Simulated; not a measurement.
## Run report: SnH5, geometry relaxation

System: SnH5, multiplicity 2.
Method: UKS PBE-D4/def2-SVP.

It belongs to a series of runs on one base structure; here: end point A relaxed. Figures and captions count atoms from 1; the log counts them from 0 in places.

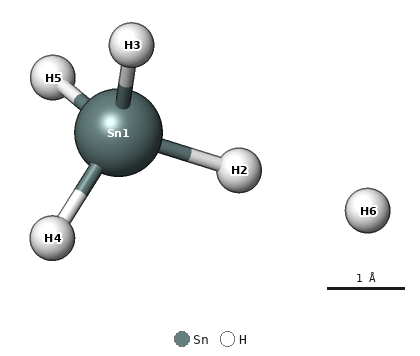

The starting structure (ball-and-stick view, seen at a tilt; atoms are numbered from 1 in the order of the input). Sticks mark near contacts.

**Key numbers**

- outcome: converged
- total energy: −5909.7513 eV
- mean-field energy: −5909.6959 eV
- ⟨S²⟩: 0.751
- largest force (length of the vector) at the end: 0.014 eV/Å
- hardware: 1 thread of Arm Neoverse V2, 24 GiB of memory available, shared host
- wall time: 20 s
- peak memory: 0.11 GiB

**The input**
```yaml
crystal:
  periodic: [false, false, false]
  atoms:
    - { symbol: Sn, position_ang: [0.000402, 0.0, -0.070595] }
    - { symbol: H, position_ang: [0.000215, 0.0, 1.672169] }
    - { symbol: H, position_ang: [1.631411, 0.0, -0.643763] }
    - { symbol: H, position_ang: [-0.815083, 1.412592, -0.644116] }
    - { symbol: H, position_ang: [-0.815083, -1.412592, -0.644116] }
    - { symbol: H, position_ang: [-6.1e-05, 0.0, 3.53222] }
magnetization:
  spin_polarized: true
  initial_magnetization: 1
basis:
  gaussian: { orbitals: def2-SVP }
hamiltonian:
  xc: pbe
  dispersion: d4
relax:
  f_tol: 0.03
  max_steps: 50
output:
  orbitals: {}
```

Launched with:
```bash
dft run input.yaml --threads 1 --pin off --max-ram 2048MiB --backend cpu --events-out ev --progress --plain --runs-dir out
```

**Log**
```
The last accepted step is kept in [file] (removed where the run ends without a failure and the disk answers)
Engine: dft, aarch64-unknown-linux-gnu
Functional definition: PBE
  parameter kappa = 0.804
  parameter beta = 0.06672455060314922
  exchange = pbe_x(kappa = kappa, mu = beta*pi^2/3)
  correlation = pbe_c(beta = beta)
581 factors; their error is unknown
mean field evaluation 1: about -5907.8496 eV, gradient 9.0e0 eV
mean field evaluation 2: about -5908.3112 eV, gradient 5.6e0 eV
mean field evaluation 4: about -5908.5219 eV, gradient 1.9e-1 eV
mean field evaluation 8: about -5908.5173 eV, gradient 6.7e-2 eV
mean field evaluation 16: about -5908.5173 eV, gradient 2.2e-5 eV
mean field -5908.51729648 eV, -217.1340057086 hartree, gradient 2.2e-5 eV, S^2 0.751154; 0 other end points of the search recorded, 0 dependent functions left out
the calculation of the forces begins
reference -5908.51734032 eV, -217.1340073198 hartree; 14, 13 occupied and 37, 38 virtual orbitals, 581 factors
relax step   1: F+E_penalty+E_count = -5908.58319946 eV  Δ(F+E_penalty+E_count) = +0.000e0 eV  max|allowed force component| = 5.378e-2 eV/Å  Δτ_max = 0.0000 Å  (26 SCF iters, accepted)
these checks for a lower state are left out or cut short: starts, cluster_reference, orbital_swaps, neighbouring_geometries, increment
581 factors; their error is unknown
mean field -5908.51833083 eV, -217.1340437203 hartree, gradient 7.3e-5 eV, S^2 0.751224; 0 other end points of the search recorded, 0 dependent functions left out
[... from here on the field's lines of each further geometry are left out, up to the last ...]
relax step   2: F+E_penalty+E_count = -5908.58451497 eV  Δ(F+E_penalty+E_count) = -1.316e-3 eV  max|allowed force component| = 8.257e-2 eV/Å  Δτ_max = 0.0188 Å  (24 SCF iters, accepted)
relax step   3: F+E_penalty+E_count = -5908.60265294 eV  Δ(F+E_penalty+E_count) = -1.814e-2 eV  max|allowed force component| = 3.947e-1 eV/Å  Δτ_max = 0.1602 Å  (25 SCF iters, accepted)
relax step   4: F+E_penalty+E_count = -5908.67973568 eV  Δ(F+E_penalty+E_count) = -7.708e-2 eV  max|allowed force component| = 9.620e-1 eV/Å  Δτ_max = 0.1907 Å  (27 SCF iters, accepted)
relax step   5: F+E_penalty+E_count = -5908.74112387 eV  Δ(F+E_penalty+E_count) = -6.139e-2 eV  max|allowed force component| = 1.040e0 eV/Å  Δτ_max = 0.0442 Å  (28 SCF iters, accepted)
relax step   6: F+E_penalty+E_count = -5909.05137296 eV  Δ(F+E_penalty+E_count) = -3.102e-1 eV  max|allowed force component| = 2.105e0 eV/Å  Δτ_max = 0.1956 Å  (30 SCF iters, accepted)
relax step   7: F+E_penalty+E_count = -5908.92394471 eV  Δ(F+E_penalty+E_count) = +1.274e-1 eV  max|allowed force component| = 6.161e0 eV/Å  Δτ_max = 0.1951 Å  (27 SCF iters, rejected (line search))
relax step   8: F+E_penalty+E_count = -5909.31295621 eV  Δ(F+E_penalty+E_count) = -2.616e-1 eV  max|allowed force component| = 1.624e0 eV/Å  Δτ_max = 0.0950 Å  (27 SCF iters, accepted)
relax step   9: F+E_penalty+E_count = -5909.45920561 eV  Δ(F+E_penalty+E_count) = -1.462e-1 eV  max|allowed force component| = 1.296e0 eV/Å  Δτ_max = 0.1000 Å  (28 SCF iters, accepted)
relax step  10: F+E_penalty+E_count = -5909.60188917 eV  Δ(F+E_penalty+E_count) = -1.427e-1 eV  max|allowed force component| = 6.208e-1 eV/Å  Δτ_max = 0.1500 Å  (27 SCF iters, accepted)
relax step  11: F+E_penalty+E_count = -5909.68800069 eV  Δ(F+E_penalty+E_count) = -8.611e-2 eV  max|allowed force component| = 6.424e-1 eV/Å  Δτ_max = 0.1948 Å  (27 SCF iters, accepted)
relax step  12: F+E_penalty+E_count = -5909.72912719 eV  Δ(F+E_penalty+E_count) = -4.113e-2 eV  max|allowed force component| = 4.955e-1 eV/Å  Δτ_max = 0.1925 Å  (25 SCF iters, accepted)
relax step  13: F+E_penalty+E_count = -5909.73145165 eV  Δ(F+E_penalty+E_count) = -2.324e-3 eV  max|allowed force component| = 2.815e-1 eV/Å  Δτ_max = 0.1205 Å  (27 SCF iters, accepted)
relax step  14: F+E_penalty+E_count = -5909.75034305 eV  Δ(F+E_penalty+E_count) = -1.889e-2 eV  max|allowed force component| = 4.379e-2 eV/Å  Δτ_max = 0.1665 Å  (26 SCF iters, accepted)
relax step  15: F+E_penalty+E_count = -5909.75105441 eV  Δ(F+E_penalty+E_count) = -7.114e-4 eV  max|allowed force component| = 7.893e-3 eV/Å  Δτ_max = 0.0354 Å  (23 SCF iters, accepted)
the calculation of the forces begins
reference -5909.69587825 eV, -217.1773177898 hartree; 14, 13 occupied and 37, 38 virtual orbitals, 581 factors
relax step  16: F+E_penalty+E_count = -5909.75128683 eV  Δ(F+E_penalty+E_count) = -2.324e-4 eV  max|allowed force component| = 1.353e-2 eV/Å  Δτ_max = 0.0373 Å  (22 SCF iters, accepted)
```

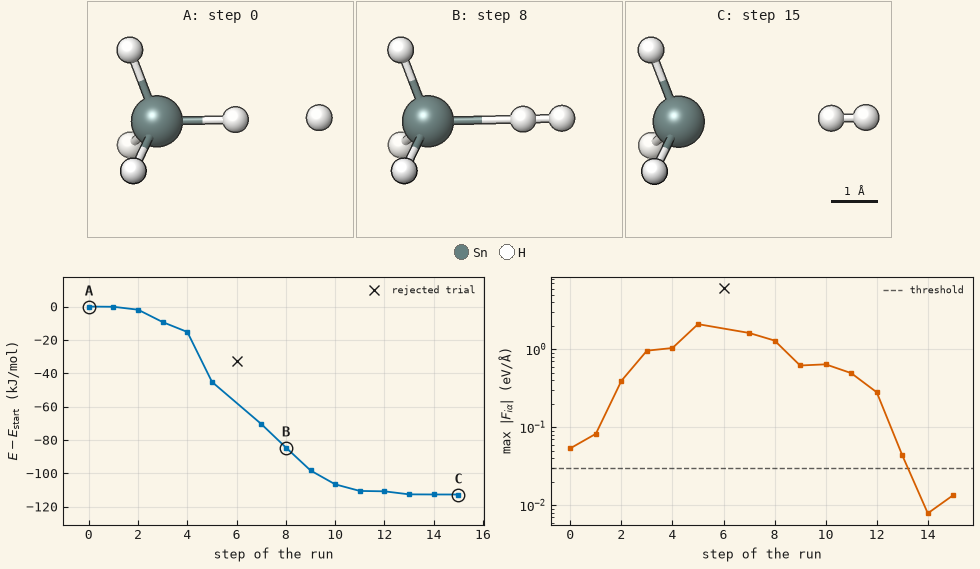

Frames of the relaxation (ball-and-stick view, seen at a tilt) above the curves, on which the letters mark them (the first geometry is step 0 here and step 1 in the log).

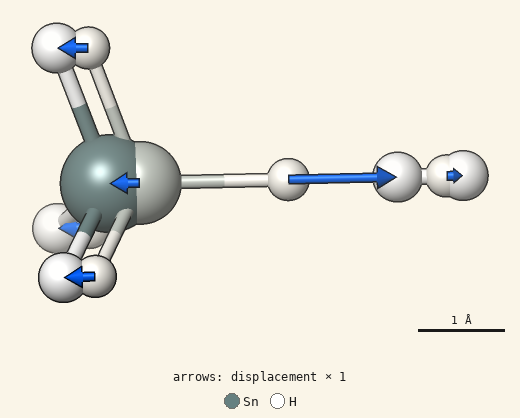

Start (faint) and end (solid) with the displacements as blue arrows, at true length (ball-and-stick view, seen at a tilt). The two geometries are laid on each other by the best rigid fit. After 15 geometry steps the energy has fallen by 112.7 kJ/mol. The largest force component goes from 0.054 to 0.014 eV/Å. The line search rejected the trial step at point 6 (counted from 0) and went back. The atom that moves furthest after the best rigid fit is H2 (1.28 Å). Largest moves by element: H 1.28 Å, Sn 0.36 Å. Among the contacts that change: Sn1–H2 1.743 → 3.388 Å, H2–H6 1.860 → 0.770 Å, Sn1–H3 1.729 → 1.741 Å. New bonds form: H2–H6 (1.86 → 0.77 Å). Bonds break: Sn1–H2 (1.74 → 3.39 Å). (Atoms are counted from 1 in the order of the input.)

```
581 factors; their error is unknown
mean field -5909.69583776 eV, -217.1773163021 hartree, gradient 1.3e-5 eV, S^2 0.750894; 1 other end points of the search recorded, 0 dependent functions left out
the calculation of the forces begins
reference -5909.69587825 eV, -217.1773177898 hartree; 14, 13 occupied and 37, 38 virtual orbitals, 581 factors
Total energy: -5909.75132731 eV, -217.1793555053 hartree
Atom 0 at     0.000673    -0.000000    -0.430812 Å, force     0.000023    -0.000000     0.009607 eV/Å
Atom 1 at     0.000260     0.000000     2.956890 Å, force    -0.000035    -0.000000    -0.011298 eV/Å
Atom 2 at     1.639418    -0.000000    -1.017528 Å, force     0.002928    -0.000000    -0.003945 eV/Å
Atom 3 at    -0.818906     1.419292    -1.016982 Å, force    -0.001470     0.002547    -0.003945 eV/Å
Atom 4 at    -0.818906    -1.419292    -1.016982 Å, force    -0.001470    -0.002547    -0.003945 eV/Å
Atom 5 at    -0.000739    -0.000000     3.727214 Å, force     0.000024    -0.000000     0.013526 eV/Å
Dipole moment:     0.000009     0.000000     0.038575 e Å
```

**Trajectory as extended XYZ (Å, eV, eV/Å), 16 frames, from step=1 to step=16**
```
6
Properties=species:S:1:pos:R:3:forces:R:3 step=1 energy=-5908.58320
Sn    0.0004    0.0000   -0.0706   -0.0021   0.0000  -0.0114
H     0.0002    0.0000    1.6722   -0.0001   0.0000   0.0275
H     1.6314    0.0000   -0.6438   -0.0411   0.0000   0.0120
H    -0.8151    1.4126   -0.6441    0.0216  -0.0376   0.0128
H    -0.8151   -1.4126   -0.6441    0.0216   0.0376   0.0128
H    -0.0001    0.0000    3.5322    0.0000   0.0000  -0.0538
6
Properties=species:S:1:pos:R:3:forces:R:3 step=2 energy=-5908.58451
Sn    0.0004    0.0000   -0.0654    0.0011   0.0000  -0.0087
H     0.0001    0.0000    1.6741    0.0001   0.0000   0.0826
H     1.6254    0.0000   -0.6399    0.0248   0.0000  -0.0047
H    -0.8120    1.4071   -0.6402   -0.0130   0.0228  -0.0052
H    -0.8120   -1.4071   -0.6402   -0.0130  -0.0228  -0.0052
H    -0.0001    0.0000    3.5134    0.0000   0.0000  -0.0587
6
Properties=species:S:1:pos:R:3:forces:R:3 step=3 energy=-5908.60265
Sn    0.0003    0.0000   -0.0325    0.0057   0.0000  -0.1427
H     0.0001    0.0000    1.7048    0.0001   0.0000   0.3947
H     1.6181    0.0000   -0.6078    0.1150   0.0000  -0.0283
H    -0.8083    1.4006   -0.6080   -0.0604   0.1050  -0.0306
H    -0.8083   -1.4006   -0.6080   -0.0604  -0.1050  -0.0306
H     0.0000    0.0000    3.3532    0.0000   0.0000  -0.1625
6
Properties=species:S:1:pos:R:3:forces:R:3 step=4 energy=-5908.67974
Sn    0.0003    0.0000    0.0071    0.0069   0.0000  -0.4189
H     0.0000    0.0000    1.7599    0.0001   0.0000   0.9620
H     1.6146    0.0000   -0.5758    0.1519   0.0000  -0.0272
H    -0.8066    1.3975   -0.5759   -0.0795   0.1381  -0.0300
H    -0.8066   -1.3975   -0.5759   -0.0795  -0.1381  -0.0300
H     0.0000    0.0000    3.1625    0.0000   0.0000  -0.4560
6
Properties=species:S:1:pos:R:3:forces:R:3 step=5 energy=-5908.74112
Sn    0.0003    0.0000    0.0034    0.0038   0.0000  -0.3034
H     0.0001    0.0000    1.7926    0.0000   0.0000   1.0398
H     1.6237    0.0000   -0.5707    0.0872   0.0000  -0.0208
H    -0.8112    1.4055   -0.5709   -0.0455   0.0791  -0.0223
H    -0.8112   -1.4055   -0.5709   -0.0455  -0.0791  -0.0223
H     0.0000    0.0000    3.1183    0.0000   0.0000  -0.6710
6
Properties=species:S:1:pos:R:3:forces:R:3 step=6 energy=-5909.05137
Sn    0.0002    0.0000    0.0459    0.0058   0.0000  -1.0046
H     0.0001    0.0000    1.8918   -0.0002   0.0000   2.1053
H     1.6161    0.0000   -0.5527    0.1538   0.0000  -0.0382
H    -0.8073    1.3989   -0.5529   -0.0797   0.1381  -0.0403
H    -0.8073   -1.3989   -0.5529   -0.0797  -0.1381  -0.0403
H     0.0000    0.0000    2.9227    0.0001   0.0000  -0.9819
6
Properties=species:S:1:pos:R:3:forces:R:3 step=7 energy=-5908.92394 accepted=F
Sn    0.0002    0.0000    0.0539    0.0064   0.0000  -1.4550
H     0.0001    0.0000    2.0580    0.0001   0.0000  -4.3456
H     1.6178    0.0000   -0.5458    0.2058   0.0000  -0.1185
H    -0.8082    1.4003   -0.5460   -0.1060   0.1838  -0.1209
H    -0.8082   -1.4003   -0.5460   -0.1060  -0.1838  -0.1209
H     0.0000    0.0000    2.7276   -0.0002   0.0000   6.1610
6
Properties=species:S:1:pos:R:3:forces:R:3 step=8 energy=-5909.31296
Sn    0.0004    0.0000    0.0132    0.0023   0.0000  -0.7892
H     0.0001    0.0000    1.9868   -0.0001   0.0000   1.6236
H     1.6266    0.0000   -0.5587    0.1570   0.0000  -0.0985
H    -0.8126    1.4081   -0.5590   -0.0796   0.1381  -0.0994
H    -0.8126   -1.4081   -0.5590   -0.0796  -0.1381  -0.0994
H     0.0000    0.0000    2.8786    0.0000   0.0000  -0.5371
6
Properties=species:S:1:pos:R:3:forces:R:3 step=9 energy=-5909.45921
Sn    0.0004    0.0000   -0.0252    0.0021   0.0000  -0.5282
H     0.0001    0.0000    2.0868    0.0000   0.0000   1.2959
H     1.6315    0.0000   -0.6018    0.1052   0.0000  -0.0745
H    -0.8151    1.4123   -0.6020   -0.0536   0.0931  -0.0753
H    -0.8151   -1.4123   -0.6020   -0.0536  -0.0931  -0.0753
H     0.0000    0.0000    2.9461    0.0000   0.0000  -0.5426
6
Properties=species:S:1:pos:R:3:forces:R:3 step=10 energy=-5909.60189
Sn    0.0004    0.0000   -0.0742    0.0004   0.0000  -0.4095
H     0.0001    0.0000    2.2368   -0.0001   0.0000   0.6208
H     1.6364    0.0000   -0.6682    0.0107   0.0000  -0.0204
H    -0.8175    1.4167   -0.6684   -0.0055   0.0097  -0.0205
H    -0.8175   -1.4167   -0.6684   -0.0055  -0.0097  -0.0205
H    -0.0001    0.0000    3.0441    0.0000   0.0000  -0.1499
6
Properties=species:S:1:pos:R:3:forces:R:3 step=11 energy=-5909.68800
Sn    0.0005    0.0000   -0.1579    0.0001   0.0000  -0.2679
H     0.0001    0.0000    2.4316    0.0001   0.0000  -0.4071
H     1.6420    0.0000   -0.7558   -0.0528   0.0000   0.0109
H    -0.8203    1.4215   -0.7558    0.0264  -0.0456   0.0109
H    -0.8203   -1.4215   -0.7558    0.0264   0.0456   0.0109
H    -0.0002    0.0000    3.1955   -0.0002   0.0000   0.6424
6
Properties=species:S:1:pos:R:3:forces:R:3 step=12 energy=-5909.72913
Sn    0.0006    0.0000   -0.2599   -0.0001   0.0000   0.0136
H    -0.0001    0.0000    2.5972    0.0000   0.0000   0.4955
H     1.6355    0.0000   -0.8413    0.0590   0.0000  -0.0311
H    -0.8170    1.4160   -0.8411   -0.0295   0.0511  -0.0311
H    -0.8170   -1.4160   -0.8411   -0.0295  -0.0511  -0.0311
H    -0.0002    0.0000    3.3880    0.0000   0.0000  -0.4159
6
Properties=species:S:1:pos:R:3:forces:R:3 step=13 energy=-5909.73145
Sn    0.0005    0.0000   -0.3254    0.0010   0.0000  -0.1518
H     0.0007    0.0000    2.7177   -0.0006   0.0000   0.2098
H     1.6713    0.0000   -0.8959   -0.2815   0.0000   0.0370
H    -0.8349    1.4469   -0.8957    0.1403  -0.2431   0.0368
H    -0.8349   -1.4469   -0.8957    0.1403   0.2431   0.0368
H    -0.0008    0.0000    3.4968    0.0005   0.0000  -0.1685
6
Properties=species:S:1:pos:R:3:forces:R:3 step=14 energy=-5909.75034
Sn    0.0006    0.0000   -0.3868   -0.0001   0.0000  -0.0438
H     0.0004    0.0000    2.8842   -0.0001   0.0000   0.0427
H     1.6363    0.0000   -0.9843    0.0071   0.0000   0.0108
H    -0.8174    1.4166   -0.9839   -0.0035   0.0061   0.0108
H    -0.8174   -1.4166   -0.9839   -0.0035  -0.0061   0.0108
H    -0.0008    0.0000    3.6565    0.0001   0.0000  -0.0313
6
Properties=species:S:1:pos:R:3:forces:R:3 step=15 energy=-5909.75105
Sn    0.0007    0.0000   -0.4104    0.0000   0.0000  -0.0079
H     0.0003    0.0000    2.9195   -0.0001   0.0000   0.0016
H     1.6391    0.0000   -0.9996   -0.0007   0.0000   0.0004
H    -0.8188    1.4190   -0.9991    0.0003  -0.0006   0.0005
H    -0.8188   -1.4190   -0.9991    0.0003   0.0006   0.0005
H    -0.0008    0.0000    3.6905    0.0000   0.0000   0.0049
6
Properties=species:S:1:pos:R:3:forces:R:3 step=16 energy=-5909.75129
Sn    0.0007    0.0000   -0.4308    0.0000   0.0000   0.0096
H     0.0003    0.0000    2.9569    0.0000   0.0000  -0.0113
H     1.6394    0.0000   -1.0175    0.0029   0.0000  -0.0039
H    -0.8189    1.4193   -1.0170   -0.0015   0.0025  -0.0039
H    -0.8189   -1.4193   -1.0170   -0.0015  -0.0025  -0.0039
H    -0.0007    0.0000    3.7272    0.0000   0.0000   0.0135
```

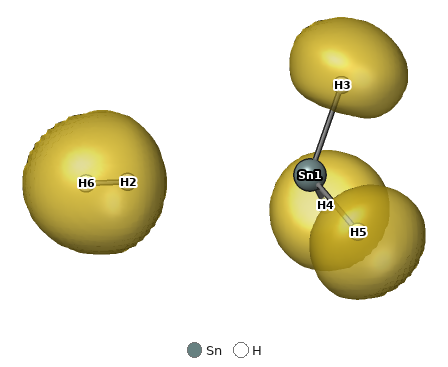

Isosurface of the ELF at 0.9 (yellow), seen at a tilt. Core shells and regions of very low density are left out. Values along some short contacts: H–H (0.77 Å): the ELF peaks at about 1 between the atoms.

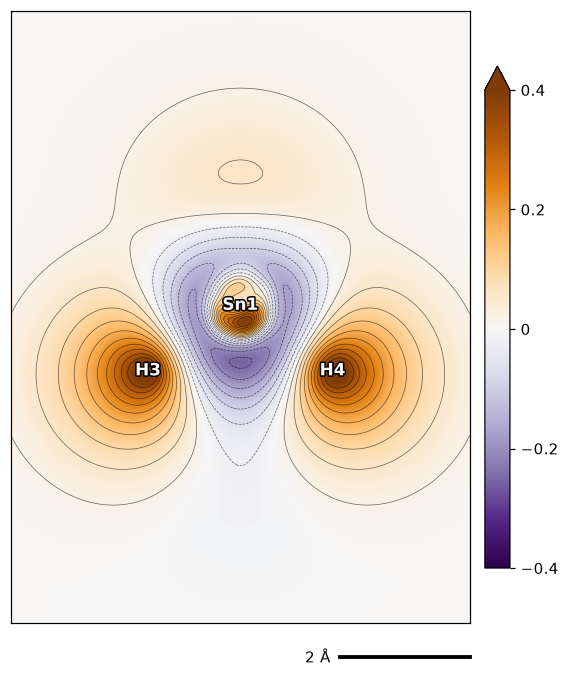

The LUMO (α) on the plane of atoms H3, Sn1 and H4 (values in Å⁻³ᐟ²; the overall sign is arbitrary). It lies mainly on Sn1 (50 %), H3 (15 %), H4 (15 %) and H5 (15 %). Its energy is −0.22 eV.
